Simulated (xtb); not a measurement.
**Calculation of the molecule and its ions, with input and output: CH3FSSi**

The run: calculation of the molecule and its ions of CH3FSSi. Method and program: GFN1-xTB, ALPB solvent benzene (xtb 6.7.1).

The geometry was optimised with GFN2-xTB.

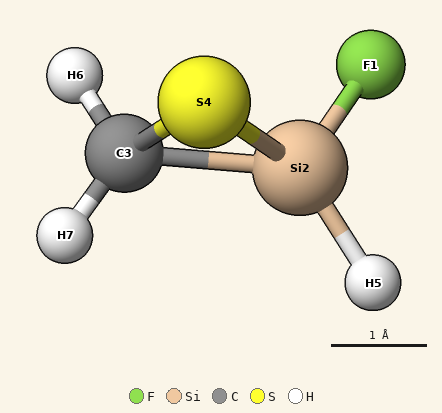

**Figure 1.** The input geometry (ball-and-stick view, seen at a tilt; atoms are numbered from 1 in the order of the input). Bond lengths as drawn: C–H 1.08 Å, C–S 1.88 Å, C–Si 1.86 Å, F–Si 1.61 Å, H–Si 1.43 Å and S–Si 2.11 Å.

## The input (geo.gen)
```
7 C
 F Si C S H
   1  1      0.46136000     -1.75048000     -1.18799000
   2  2     -0.17492000     -0.89461000      0.01224000
   3  3      0.03306000      0.95152000     -0.08526000
   4  4      1.14226000      0.21215000      1.24114000
   5  5     -1.30433000     -1.61176000      0.52359000
   6  5      0.60422000      1.40262000     -0.88479000
   7  5     -0.70045000      1.62256000      0.33538000
```

## File .CHRG
```
0
```

## File .UHF
```
0
```

## File detailed.inp
```
$scc
   broydamp=1.0
$gbsa
   gbsagrid=tight
$end
```

Run on 1 thread of Arm Neoverse V1, 24 GiB of memory available, shared host.

Command:
```bash
xtb geo.gen --vea --gfn 2 --alpb benzene --etemp 2000 --input detailed.inp --pop --norestart -P 1 > run.log
```

## The program's output
```
* xtb version 6.7.1
   ID    Z sym.   atoms
    1    9 F      1
    2   14 Si     2
    3    6 C      3
    4   16 S      4
    5    1 H      5-7

           -------------------------------------------------
          |                Calculation Setup                |
           -------------------------------------------------

          program call               : xtb geo.gen --vea --gfn 2 --alpb benzene --etemp 2000 --input detailed.inp --pop --norestart -P 1
          coordinate file            : geo.gen
          omp threads                :                     1

           -------------------------------------------------
          |                 G F N 1 - x T B                 |
           -------------------------------------------------

      * Hamiltonian:
        H0-scaling (s, p, d)           1.850000    2.250000    2.000000
        zeta-weighting                 0.000000
      * Dispersion:
        s8                             2.400000
        a1                             0.630000
        a2                             5.000000
        s9                             0.000000
      * Repulsion:
        kExp                           1.500000
        rExp                           1.000000
      * Coulomb:
        alpha                          2.000000
        third order                    atomic
        anisotropic                    false
      * Halogen bond correction:
        rad-scale                      1.300000
        damping                        0.440000

      * Solvation model:               ALPB
        Solvent                        benzene
        Parameter file                 internal GFN1-xTB/ALPB
        Dielectric constant                7.0000E+00
        Reference state                gsolv [1 M gas/solution]
        Free energy shift                  5.0562E-03 Eh       3.1728E+00 kcal/mol
        Temperature                        2.9815E+02 K
        Density                            8.6700E-01 kg/L
        Solvent mass                       7.8110E+01 g/mol
        Interaction kernel             P16
        Born radius scaling (c1)           1.7593E+00
        Born radii integrator          GBOBC
        Born offset                        0.0000E+00 a0       0.0000E+00 AA
        H-bond correction              false
        Ion screening                  false
        Surface tension                    1.0000E-05 Eh       1.5569E+01 dyn/cm
        Grid points                               974 per atom

          ...................................................
          :                      SETUP                      :
          :.................................................:
          :  # basis functions                  34          :
          :  # atomic orbitals                  32          :
          :  # shells                           16          :
          :  # electrons                        24          :
          :  # halogen bonds                     0          :
          :  max. iterations                   250          :
          :  Hamiltonian                  GFN1-xTB          :
          :  restarted?                      false          :
          :  GBSA solvation                   true          :
          :  PC potential                    false          :
          :  electronic temp.         2000.0000000     K    :
          :  accuracy                    1.0000000          :
          :  -> integral cutoff          0.2500000E+02      :
          :  -> integral neglect         0.1000000E-07      :
          :  -> SCF convergence          0.1000000E-05 Eh   :
          :  -> wf. convergence          0.2000000E-04 e    :
          :  Broyden damping             1.0000000          :
          :  net charge                          0          :
          :  unpaired electrons                  0          :
          ...................................................

 iter      E             dE          RMSdq      gap      omega  full diag
   1    -14.5856495 -0.145856E+02  0.753E+00    5.53       0.0  T
   2    -14.5644570  0.211925E-01  0.180E+00    4.88       1.0  T
   3    -14.4468298  0.117627E+00  0.387E+00    4.95       1.0  T
   4    -14.5902255 -0.143396E+00  0.362E-01    5.43       1.0  T
   5    -14.5913335 -0.110799E-02  0.166E-01    5.50       1.0  T
   6    -14.5916042 -0.270761E-03  0.612E-02    5.49       1.0  T
   7    -14.5916039  0.327316E-06  0.446E-02    5.49       1.0  T
   8    -14.5916206 -0.166406E-04  0.197E-02    5.49       1.9  T
   9    -14.5916245 -0.390644E-05  0.400E-03    5.48       9.5  T
  10    -14.5916246 -0.154528E-06  0.247E-04    5.49     152.8  T
  11    -14.5916246 -0.503473E-09  0.664E-05    5.49     569.1  T
  12    -14.5916246 -0.439702E-10  0.664E-06    5.49    5695.7  T

   *** convergence criteria satisfied after 12 iterations ***

         #    Occupation            Energy/Eh            Energy/eV
      -------------------------------------------------------------
         1        2.0000           -0.8437265             -22.9590
       ...           ...                  ...                  ...
         6        2.0000           -0.5542293             -15.0813
         7        2.0000           -0.5356841             -14.5767
         8        2.0000           -0.5200930             -14.1525
         9        2.0000           -0.4882678             -13.2864
        10        2.0000           -0.4552970             -12.3893
        11        2.0000           -0.4066895             -11.0666
        12        2.0000           -0.4038395             -10.9890 (HOMO)
        13        0.0000           -0.2022653              -5.5039 (LUMO)
        14                         -0.1860566              -5.0629
        15                         -0.1676884              -4.5630
        16                         -0.1353066              -3.6819
        17                         -0.0880918              -2.3971
       ...                                ...                  ...
        32                          1.4780778              40.2205
      -------------------------------------------------------------
                  HL-Gap            0.2015742 Eh            5.4851 eV
             Fermi-level           -0.3017383 Eh           -8.2107 eV

 SCC (total)                   0 d,  0 h,  0 min,  0.006 sec
 SCC setup                      ...        0 min,  0.000 sec (  4.868%)
 Dispersion                     ...        0 min,  0.000 sec (  0.363%)
 classical contributions        ...        0 min,  0.000 sec (  0.110%)
 integral evaluation            ...        0 min,  0.001 sec ( 21.835%)
 iterations                     ...        0 min,  0.002 sec ( 37.464%)
 molecular gradient             ...        0 min,  0.002 sec ( 33.671%)
 printout                       ...        0 min,  0.000 sec (  1.470%)

         :::::::::::::::::::::::::::::::::::::::::::::::::::::
         ::                     SUMMARY                     ::
         :::::::::::::::::::::::::::::::::::::::::::::::::::::
         :: total energy             -14.503652408367 Eh    ::
         :: w/o Gsasa/hb/shift       -14.500857134151 Eh    ::
         :: gradient norm              0.039240539596 Eh/a0 ::
         :: HOMO-LUMO gap              5.485113593915 eV    ::
         ::.................................................::
         :: SCC energy               -14.591624623642 Eh    ::
         :: -> electrostatic           0.016272545496 Eh    ::
         :: -> Gsolv                  -0.004313605983 Eh    ::
         ::    -> Gelec               -0.001518331767 Eh    ::
         ::    -> Gsasa               -0.007851432394 Eh    ::
         ::    -> Ghb                  0.000000000000 Eh    ::
         ::    -> Gshift               0.005056158178 Eh    ::
         :: repulsion energy           0.090158652913 Eh    ::
         :: dispersion energy         -0.002186437638 Eh    ::
         :: halogen bond corr.         0.000000000000 Eh    ::
         :: add. restraining           0.000000000000 Eh    ::
         :: total charge               0.000000001913 e     ::
         :::::::::::::::::::::::::::::::::::::::::::::::::::::

           -------------------------------------------------
          |        vertical delta SCC EA calculation        |
           -------------------------------------------------

 iter      E             dE          RMSdq      gap      omega  full diag
   1    -14.7296939 -0.147297E+02  0.168E+00    0.44       0.0  T
   2    -14.7313052 -0.161132E-02  0.197E+00    0.49       1.0  T
   3    -14.7459683 -0.146631E-01  0.676E-01    0.60       1.0  T
   4    -14.7375050  0.846331E-02  0.111E+00    0.56       1.0  T
   5    -14.7467076 -0.920264E-02  0.225E-01    0.59       1.0  T
   6    -14.7467825 -0.749115E-04  0.988E-02    0.60       1.0  T
   7    -14.7468594 -0.768752E-04  0.165E-02    0.59       2.3  T
   8    -14.7468620 -0.259415E-05  0.400E-03    0.60       9.4  T
   9    -14.7468621 -0.976801E-07  0.104E-03    0.60      36.3  T
  10    -14.7468621 -0.945104E-08  0.158E-04    0.60     239.2  T
  11    -14.7468621 -0.174015E-09  0.804E-06    0.60    4699.7  T
     SCC iter.                  ...        0 min,  0.002 sec
     gradient                   ...        0 min,  0.002 sec
------------------------------------------------------------------------
empirical EA shift (eV):    4.8455
delta SCC EA (eV):   -0.6213
------------------------------------------------------------------------
           -------------------------------------------------
          |                Property Printout                |
           -------------------------------------------------

    * Orbital Energies and Occupations

         #    Occupation            Energy/Eh            Energy/eV
      -------------------------------------------------------------
         1        2.0000           -0.7539661             -20.5165
         2        2.0000           -0.7309113             -19.8891
         3        2.0000           -0.5269710             -14.3396
         4        2.0000           -0.4980688             -13.5531
         5        2.0000           -0.4708757             -12.8132
         6        2.0000           -0.4685681             -12.7504
         7        2.0000           -0.4499949             -12.2450
         8        2.0000           -0.4349466             -11.8355
         9        2.0000           -0.4003781             -10.8948
        10        2.0000           -0.3597058              -9.7881
        11        2.0000           -0.3128792              -8.5139
        12        2.0000           -0.3039324              -8.2704
        13        0.8462           -0.1107614              -3.0140 (HOMO)
        14        0.1481           -0.0888788              -2.4185 (LUMO)
        15        0.0056           -0.0671637              -1.8276
        16        0.0001           -0.0420442              -1.1441
        17        0.0000           -0.0093791              -0.2552
        18                          0.0129945               0.3536
        19                          0.0308248               0.8388
        20                          0.0541552               1.4736
        21                          0.1045104               2.8439
        22                          0.1114311               3.0322
        23                          0.1284077               3.4942
        24                          0.1475364               4.0147
       ...                                ...                  ...
        32                          1.5754719              42.8708
      -------------------------------------------------------------
                  HL-Gap            0.0218826 Eh            0.5955 eV
             Fermi-level           -0.1533597 Eh           -4.1731 eV

  Mulliken/CM5 charges         n(s)   n(p)   n(d)
     1     -0.30777 -0.28762   1.781  5.527  0.000
     2     -0.10575 -0.29266   1.061  2.116  0.928
     3     -0.11175 -0.16321   1.006  3.106  0.000
     4     -0.30712 -0.29832   1.905  4.336  0.066
     5     -0.08735  0.00601   1.087  0.000  0.000
     6     -0.03781  0.02024   1.038  0.000  0.000
     7     -0.04246  0.01555   1.042  0.000  0.000

Wiberg/Mayer (AO) data.
largest (>0.10) Wiberg bond orders for each atom

 ---------------------------------------------------------------------------
     #   Z sym  total        # sym  WBO       # sym  WBO       # sym  WBO
 ---------------------------------------------------------------------------
     1   9      1.190 --     2      1.135
     2  14      4.489 --     4      1.336     1      1.135     3      1.033
                             5      0.938
     3   6      3.828 --     2      1.033     7      0.973     6      0.971
                             4      0.810
     4  16      2.239 --     2      1.336     3      0.810
     5   1      0.993 --     2      0.938
     6   1      1.032 --     3      0.971
     7   1      1.024 --     3      0.973
 ---------------------------------------------------------------------------

Topologies differ in total number of bonds
Writing topology from bond orders to xtbtopo.mol

 dipole moment from electron density (au)
     X       Y       Z
  -0.7859   1.0498  -0.5819  total (Debye):    3.646

           -------------------------------------------------
          | TOTAL ENERGY              -14.658889869007 Eh   |
          | GRADIENT NORM               0.078713918617 Eh/α |
          | HOMO-LUMO GAP               0.595455686273 eV   |
           -------------------------------------------------

------------------------------------------------------------------------
------------------------------------------------------------------------
 total:
 *  cpu-time:     0 d,  0 h,  0 min,  0.017 sec
 * ratio c/w:     1.000 speedup
 SCF:
 *  cpu-time:     0 d,  0 h,  0 min,  0.012 sec
 * ratio c/w:     1.000 speedup
```

## Summary

| quantity | value |
| --- | --- |
| outcome | converged |
| electrons treated | 24 |
| total energy | −14.503652 hartree |
| dispersion energy | −0.002186 hartree |
| solvation energy | −0.004314 hartree |
| basis functions | 34 |
| peak memory | 0.075 GiB |

## Notes

Settings noted for this run: method = gfn2-xtb; task = vea; x = {"broyden_damping": 1.0, "etemp": 2000, "surface_grid": "tight"}; geo = {"prev": 1}; partner = base; sm = ALPB; solvent = benzene. These settings are looser than, or depart from, a standard set-up, so the numbers are not reference values for this system.
